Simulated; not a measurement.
**What do other settings change for Zr2CO2 MXene, 4 layers (80 atoms)?**

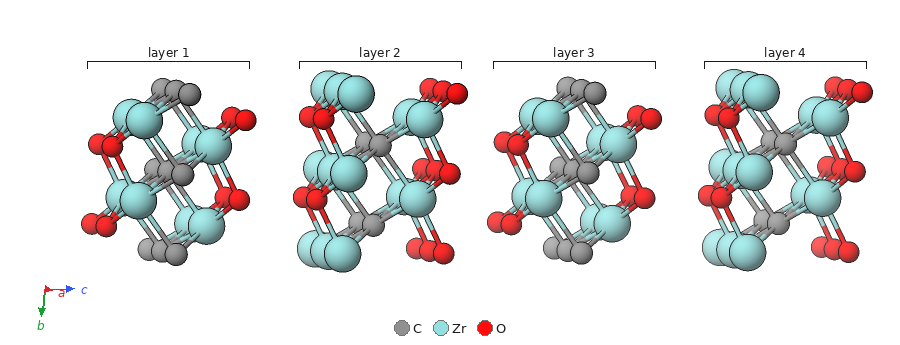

The cell (carbon grey, zirconium light teal, oxygen red). Bonds to atoms that aren't drawn are left out. Some periodic images of atoms are drawn too.

The cell holds 80 atoms: 16 C, 32 Zr and 32 O. Its edges and angles: a = 6.752 Å, b = 6.752 Å, c = 40.780 Å, α = 90.0°, β = 90.0°, γ = 120.0°. It derives from Zr2CO2 (Zr2CO2 MXene). 4 layers of Zr2CO2 MXene (a = 3.31 Å), 2 x 2 cells, biaxial strain +2 %, every second layer slid by 0.333 of a1 + 2 a2; facing planes 2.84, 2.72, 2.82 Å apart; 14 Å of vacuum. Regions: layer 1, 20 atoms (4 C, 8 Zr and 8 O); layer 2, 20 atoms (4 C, 8 Zr and 8 O); layer 3, 20 atoms (4 C, 8 Zr and 8 O); layer 4, 20 atoms (4 C, 8 Zr and 8 O). Vacuum lies along c.

Geometry: as built.

Reference run: Kohn-Sham DFT, PBE+D4, PAW (set soft_2), plane waves, cutoff 420 eV, k-mesh 2×2×1, fixed occupations.

| Property | Result |
| --- | --- |
| r.m.s. force component | 0.4165 eV/Å |
| gap (highest filled to lowest empty level) | 0.8158 eV |
| SCF cycles | 12 |
| time | 3.3 min on 4 threads of Arm Neoverse V1, shared host |

Variants, in no order:
A. Γ point alone
B. cutoff 600 eV
C. isolated slab (cell lengthened by the program)

Q: Order the variants from the smallest to the largest r.m.s. change of the forces.

B, C, A.

```
                                          variant  Δ force, r.m.s. (meV/Å)  share of r.m.s. force (%)
                                 B. cutoff 600 eV                    0.522                      0.125
C. isolated slab (cell lengthened by the program)                     2.04                      0.489
                                 A. Γ point alone                      175                       42.0
```

The cell is under 6 Å thick along two periodic directions, so every atom has periodic images of itself close by, which move with it and show among its neighbours and in g(r).

[Logs are printed without paths, hosts, clocks, repeated set-up lines and the standing remarks that a program may print on its own settings, such as how far it seeks lower states.]

[Hosts, paths, dates, database ids (printed as entryN), source tags and the programs' standing remarks are cut or masked in the printed files.]
